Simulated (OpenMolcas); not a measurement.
# Excited-state calculation of C$_{5}$H$_{12}$S (part 1 of 4)

C$_{5}$H$_{12}$S, SMILES CCC(C)(C)S, computed with CASPT2/ANO-RCC-VDZ, DKH2 (OpenMolcas 26.06).

The geometry comes from this level: GFN2-xTB.

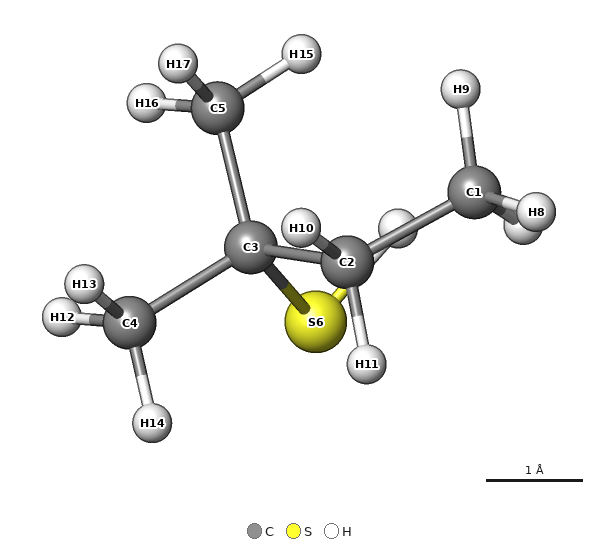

The input geometry (ball-and-stick view, seen at a tilt; atoms are numbered from 1 in the order of the input).

Input
```
&GATEWAY
 Coord=geom.xyz
 Basis=ANO-RCC-VDZ
 Group=NoSym
 RICD

&SEWARD

&RASSCF
 FileOrb=$CurrDir/step2.RasOrb
 Spin=1
 Nactel=8 0 0
 Inactive=25
 Ras2=8
 CIRoot=3 3 1
 OrbListing=Nothing

&CASPT2
 Multistate=all
 Imaginary=0.2

&RASSI
 NrOfJobIphs=1 all
 IphNames
 JOBMIX
 EJob
```

File geom.xyz
```
18

C     -0.423060     0.746740    -1.869720
C      0.506960    -0.081480    -0.990880
C      0.010530    -0.351340     0.434380
C      1.042920    -1.190780     1.182490
C     -0.287760     0.924270     1.210110
S     -1.525190    -1.394860     0.382400
H     -1.391590     0.262490    -1.975240
H      0.010700     0.847300    -2.861830
H     -0.569380     1.744930    -1.464300
H      1.471160     0.429080    -0.914110
H      0.680620    -1.045200    -1.475500
H      0.684600    -1.432760     2.180780
H      1.979100    -0.642190     1.271420
H      1.233390    -2.121870     0.652850
H     -1.079520     1.502910     0.739690
H     -0.600630     0.681060     2.223450
H      0.608020     1.541310     1.262800
H     -2.350870    -0.419630     0.011200
```

Hardware: 1 thread of Arm Neoverse V1, 24 GiB of memory available, shared host.

Run as:
```bash
export MOLCAS_MEM=1860
pymolcas step3.inp > step3.log
```

The program's output
```
--- Start Module: gateway ---

                                              &GATEWAY

                       available to each process: 1.9 GB of memory, 1 thread

++    Symmetry information:
      ---------------------

                    Character Table for C1

                             E
                    a        1  x, y, xy, Rz, z, xz, Ry, yz, Rx, I
--

++    Basis set information:
      ----------------------

      Basis set label: C.ANO-RCC...3S2P.

      Electronic valence basis set:
      ------------------
      Associated Effective Charge   6.000000 au
      Associated Actual Charge      6.000000 au
      Nuclear Model: Point charge

      Shell  nPrim  nBasis  Cartesian Spherical Contaminant
         s      14       3        X
         p       9       2        X

      Basis set label: S.ANO-RCC...4S3P.

      Electronic valence basis set:
      ------------------
      Associated Effective Charge  16.000000 au
      Associated Actual Charge     16.000000 au
      Nuclear Model: Point charge

      Shell  nPrim  nBasis  Cartesian Spherical Contaminant
         s      17       4        X
         p      12       3        X

      Basis set label: H.ANO-RCC...2S.

      Electronic valence basis set:
      ------------------
      Associated Effective Charge   1.000000 au
      Associated Actual Charge      1.000000 au
      Nuclear Model: Point charge

      Shell  nPrim  nBasis  Cartesian Spherical Contaminant
         s       8       2        X
--

++    Molecular structure info:
      -------------------------

                    ************************************************
                    **** Cartesian Coordinates / bohr, angstrom ****
                    ************************************************

     Center  Label                x              y              z                     x              y              z
        1      C1              -0.799468       1.411134      -3.533259             -0.423060       0.746740      -1.869720
        2      C2               0.958016      -0.153975      -1.872492              0.506960      -0.081480      -0.990880
        3      C3               0.019899      -0.663936       0.820859              0.010530      -0.351340       0.434380
        4      C4               1.970833      -2.250248       2.234582              1.042920      -1.190780       1.182490
        5      C5              -0.543788       1.746617       2.286776             -0.287760       0.924270       1.210110
        6      S6              -2.882191      -2.635903       0.722631             -1.525190      -1.394860       0.382400
        7      H7              -2.629724       0.496034      -3.732663             -1.391590       0.262490      -1.975240
        8      H8               0.020220       1.601165      -5.408075              0.010700       0.847300      -2.861830
        9      H9              -1.075972       3.297440      -2.767126             -0.569380       1.744930      -1.464300
       10      H10              2.780089       0.810844      -1.727418              1.471160       0.429080      -0.914110
       11      H11              1.286185      -1.975142      -2.788291              0.680620      -1.045200      -1.475500
       12      H12              1.293707      -2.707524       4.121077              0.684600      -1.432760       2.180780
       13      H13              3.739957      -1.213563       2.402636              1.979100      -0.642190       1.271420
       14      H14              2.330769      -4.009753       1.233708              1.233390      -2.121870       0.652850
       15      H15             -2.039997       2.840088       1.397812             -1.079520       1.502910       0.739690
       16      H16             -1.135026       1.287017       4.201712             -0.600630       0.681060       2.223450
       17      H17              1.148991       2.912654       2.386346              0.608020       1.541310       1.262800
       18      H18             -4.442500      -0.792986       0.021165             -2.350870      -0.419630       0.011200

                    *************************************************
                    **** InterNuclear Distances / bohr, angstrom ****
                    *************************************************

     Atom centers         bohr        angstrom
    9 H9        1 C1      2.054644        1.087271
    8 H8        1 C1      2.054978        1.087448
   15 H15       5 C5      2.055379        1.087659
   12 H12       4 C4      2.055837        1.087902
    7 H7        1 C1      2.055969        1.087972
   14 H14       4 C4      2.056006        1.087992
   16 H16       5 C5      2.056155        1.088070
   13 H13       4 C4      2.057366        1.088711
   17 H17       5 C5      2.057925        1.089007
   11 H11       2 C2      2.064711        1.092598
   10 H10       2 C2      2.066851        1.093731
   18 H18       6 S6      2.514551        1.330643
    5 C5        3 C3      2.877051        1.522470
    2 C2        1 C1      2.880358        1.524220
    4 C4        3 C3      2.884639        1.526485
    3 C3        2 C2      2.897286        1.533177
    8 H8        7 H7      3.324233        1.759108
    9 H9        8 H8      3.324695        1.759353
   16 H16      15 H15     3.330594        1.762475
   14 H14      12 H12     3.332897        1.763693
   11 H11      10 H10     3.334504        1.764543
   17 H17      15 H15     3.339478        1.767176
   17 H17      16 H16     3.339908        1.767403
   13 H13      12 H12     3.342020        1.768521
   14 H14      13 H13     3.342287        1.768662
    9 H9        7 H7      3.345785        1.770513
    6 S6        3 C3      3.510047        1.857437
   10 H10       3 C3      4.035758        2.135631
   11 H11       3 C3      4.043353        2.139650
   11 H11       1 C1      4.046207        2.141160
   10 H10       1 C1      4.053966        2.145266
    8 H8        2 C2      4.057132        2.146942
   17 H17       3 C3      4.064185        2.150674
   16 H16       3 C3      4.070655        2.154098
   13 H13       3 C3      4.079576        2.158819
   12 H12       3 C3      4.085373        2.161886
   14 H14       3 C3      4.087182        2.162844
    7 H7        2 C2      4.093241        2.166050
    9 H9        2 C2      4.104843        2.172190
   15 H15       3 C3      4.105391        2.172479
   15 H15       9 H9      4.299444        2.275168
   18 H18       7 H7      4.363365        2.308993
   18 H18       3 C3      4.535325        2.399991
   18 H18      15 H15     4.567976        2.417269
   11 H11       8 H8      4.610413        2.439725
   14 H14      11 H11     4.626799        2.448397
   10 H10       8 H8      4.667839        2.470114
   16 H16      12 H12     4.675639        2.474242
   13 H13      10 H10     4.698607        2.486396
   10 H10       9 H9      4.704611        2.489573
    4 C4        2 C2      4.721040        2.498267
    5 C5        4 C4      4.722391        2.498982
   11 H11       7 H7      4.725769        2.500769
    5 C5        2 C2      4.813229        2.547051
   17 H17      13 H13     4.872272        2.578295
    3 C3        1 C1      4.892405        2.588949
   17 H17      10 H10     4.899096        2.592490
   10 H10       4 C4      5.071747        2.683853
   11 H11       4 C4      5.076779        2.686516
    6 S6        4 C4      5.097703        2.697588
   16 H16       4 C4      5.101784        2.699748
   14 H14       2 C2      5.138089        2.718959
   12 H12       5 C5      5.155620        2.728237
   18 H18       5 C5      5.175185        2.738590
    6 S6        5 C5      5.207799        2.755848
   13 H13       5 C5      5.208316        2.756122
   13 H13       2 C2      5.209476        2.756736
   17 H17       4 C4      5.230106        2.767653
   17 H17       2 C2      5.251513        2.778981
    6 S6        2 C2      5.257549        2.782175
   15 H15       1 C1      5.281693        2.794951
   10 H10       5 C5      5.295053        2.802021
    9 H9        5 C5      5.313210        2.811630
   15 H15       2 C2      5.352325        2.832328
   12 H12       6 S6      5.384486        2.849347
    7 H7        3 C3      5.394497        2.854645
   14 H14       6 S6      5.415129        2.865563
    7 H7        6 S6      5.451827        2.884983
    9 H9        3 C3      5.455921        2.887149
   11 H11       6 S6      5.489858        2.905108
   16 H16       6 S6      5.526834        2.924674
   18 H18       1 C1      5.546509        2.935086
   15 H15       6 S6      5.581366        2.953532
   17 H17       9 H9      5.626437        2.977382
--

            Nuclear Potential Energy            323.18102926 au

--- Stop Module: gateway /rc=_RC_ALL_IS_WELL_ ---

--- Start Module: seward ---

                                              &SEWARD

                       available to each process: 1.9 GB of memory, 1 thread

               SEWARD will generate:
                  Multipole Moment integrals up to order  2
                  Kinetic Energy integrals
                  Nuclear Attraction integrals (point charge)
                  One-Electron Hamiltonian integrals
                  Velocity integrals
                  Relativistic Douglas-Kroll-Hess integrals:
                    - Parametrization         : EXP
                    - DKH order of Hamiltonian: 2
                    - DKH order of Properties : 0
                         - multipole moment operators
                         - electric potential operators
                         - contact operators
                  Orbital angular momentum around ( -0.6880  -0.7748   0.2083 )
                  Velocity quadrupole around ( -0.6880  -0.7748   0.2083 )
                  Atomic mean-field integrals
                  RI decomposed two-electron repulsion integrals stored Cholesky style
                   - acCD auxiliary basis
                   - CD Threshold:   1.00E-04

                   Integrals are discarded if absolute value <: 1.00E-14
                   Integral cutoff threshold is set to       <: 1.00E-16

            Nuclear Potential Energy            323.18102926 au

      Basis set specifications :
      Symmetry species         a
      Basis functions           82

--- Stop Module: seward /rc=_RC_ALL_IS_WELL_ ---
--- Module seward spent 1 second ---

--- Start Module: rasscf ---

                                              &RASSCF

                       available to each process: 1.9 GB of memory, 1 thread

      Header of the ONEINT file:
      --------------------------

      OrdInt status: non-squared

      Cartesian coordinates in angstrom:
      -----------------------------------------------------
      No.  Label        X            Y            Z
      -----------------------------------------------------
       1   C1        -0.42306000   0.74674000  -1.86972000
       2   C2         0.50696000  -0.08148000  -0.99088000
       3   C3         0.01053000  -0.35134000   0.43438000
       4   C4         1.04292000  -1.19078000   1.18249000
       5   C5        -0.28776000   0.92427000   1.21011000
       6   S6        -1.52519000  -1.39486000   0.38240000
       7   H7        -1.39159000   0.26249000  -1.97524000
       8   H8         0.01070000   0.84730000  -2.86183000
       9   H9        -0.56938000   1.74493000  -1.46430000
      10   H10        1.47116000   0.42908000  -0.91411000
      11   H11        0.68062000  -1.04520000  -1.47550000
      12   H12        0.68460000  -1.43276000   2.18078000
      13   H13        1.97910000  -0.64219000   1.27142000
      14   H14        1.23339000  -2.12187000   0.65285000
      15   H15       -1.07952000   1.50291000   0.73969000
      16   H16       -0.60063000   0.68106000   2.22345000
      17   H17        0.60802000   1.54131000   1.26280000
      18   H18       -2.35087000  -0.41963000   0.01120000
      -----------------------------------------------------
      Nuclear repulsion energy =  323.18102926

++    Wave function specifications:
      -----------------------------

      Number of closed shell electrons          50
      Number of electrons in active shells       8
      Max number of holes in RAS1 space          0
      Max nr of electrons in RAS3 space          0
      Number of inactive orbitals               25
      Number of active orbitals                  8
      Number of secondary orbitals              49
      Spin quantum number                      0.0
      State symmetry                             1
--

++    Orbital specifications:
      -----------------------

      Symmetry species                           1
                                                 a
      Frozen orbitals                            0
      Inactive orbitals                         25
      Active orbitals                            8
      RAS1 orbitals                              0
      RAS2 orbitals                              8
      RAS3 orbitals                              0
      Secondary orbitals                        49
      Deleted orbitals                           0
      Number of basis functions                 82
--

++    CI expansion specifications:
      ----------------------------

      Number of CSFs                          1764
      Number of spin combinations             2485
      Number of determinants                  4900
      Number of root(s) required                 3
      Root chosen for geometry opt.              3
      CI roots used                              1     2     3
      weights                                0.333 0.333 0.333
      highest root included in the CI            3
      max. size of the explicit Hamiltonian    200
--

++    Optimization specifications:
      ----------------------------

      RASSCF algorithm: LK RI/DF
      Maximum number of macro iterations       200
      Maximum number of SX iterations          100
      Threshold for RASSCF energy            1.000E-08
      Threshold for max MO rotation          1.000E-01
      Threshold for max BLB element          1.000E-04
      Level shift parameter                  5.000E-01
      Make Quasi-Newton update
--

      The MO-coefficients are taken from the file:
      step2.RasOrb
      Title: RASSCF average (pseudo-natural) orbitals

      Total molecular charge    0.00

      ************************************************************************************************************************
      *                                            Wave function control section                                             *
      ************************************************************************************************************************

                                         RASSCF iterations: Energy and convergence statistics
                                         ----------------------------------------------------

          iter iter root      energy       change     param      element    value   shift minimum  type update hh:mm:ss
 Nr of preliminary CI iterations:   4
        1   1    5    0  -594.82187892    0.00E+00   1.50E-04    7  31 1  2.41E-05   0.32   0.00    SX    NO    0:00:00
        2   1    5    0  -594.82187893   -1.26E-08*  7.24E-05   28  50 1  6.77E-06   0.32   0.00    SX    NO    0:00:00
        3   1    4    0  -594.82187893   -2.48E-09   3.66E-05   28  48 1  2.69E-06   0.32   0.00    SX    NO    0:00:00
        4   5    5    0  -594.82187989   -9.52E-07*  8.32E-05    7  31 1 -2.27E-05   0.32   0.00    SX    NO    0:00:00
        5   2    5    0  -594.82187989   -6.33E-09   7.03E-05   26  50 1  5.92E-06   0.32   1.58    QN   YES    0:00:00
      Convergence after  5 iterations
        6   3    5    0  -594.82187989   -2.37E-09   7.03E-05   26  78 1 -1.83E-06   0.32   1.58    QN   YES    0:00:00

      ************************************************************************************************************************
                                                      Wave function printout:
                       occupation of active orbitals, and spin coupling of open shells (u,d: Spin up or down)
      ************************************************************************************************************************

      Note: transformation to natural orbitals
      has been made, which may change the order of the CSFs.

      printout of CI-coefficients larger than  0.05 for root  1
      energy=    -594.978134
      conf/sym  11111111     Coeff  Weight
             1  22220000  -0.97790 0.95630
             9  22u2000d  -0.07390 0.00546
            67  22020002   0.08206 0.00673
            90  20220200   0.05021 0.00252

      printout of CI-coefficients larger than  0.05 for root  2
      energy=    -594.756272
      conf/sym  11111111     Coeff  Weight
             2  222ud000   0.77858 0.60618
             5  222u000d   0.59298 0.35162
            38  2u2d2000   0.05849 0.00342
            44  2u2du00d   0.05845 0.00342
           231  220ud002  -0.07737 0.00599

      printout of CI-coefficients larger than  0.05 for root  3
      energy=    -594.731234
      conf/sym  11111111     Coeff  Weight
             2  222ud000  -0.58717 0.34476
             5  222u000d   0.77522 0.60096
            34  22udu00d   0.07103 0.00505
            35  22ud0u0d   0.06412 0.00411
            37  22ud0002  -0.09415 0.00886

      Natural orbitals and occupation numbers for root  1
      sym 1:   1.995718   1.971747   1.965289   1.998869   0.000502   0.029046   0.002325   0.036503

      Natural orbitals and occupation numbers for root  2
      sym 1:   1.997173   1.982098   1.968439   0.999535   1.000949   0.015287   0.002147   0.034372

      Natural orbitals and occupation numbers for root  3
      sym 1:   1.996857   1.975115   1.968669   1.000199   0.025738   0.032508   0.001490   0.999425
```

The OpenMolcas run behind this (18 atoms in its input) took 14 s on one thread of Arm Neoverse V1. The machine was shared, so the time is rough.
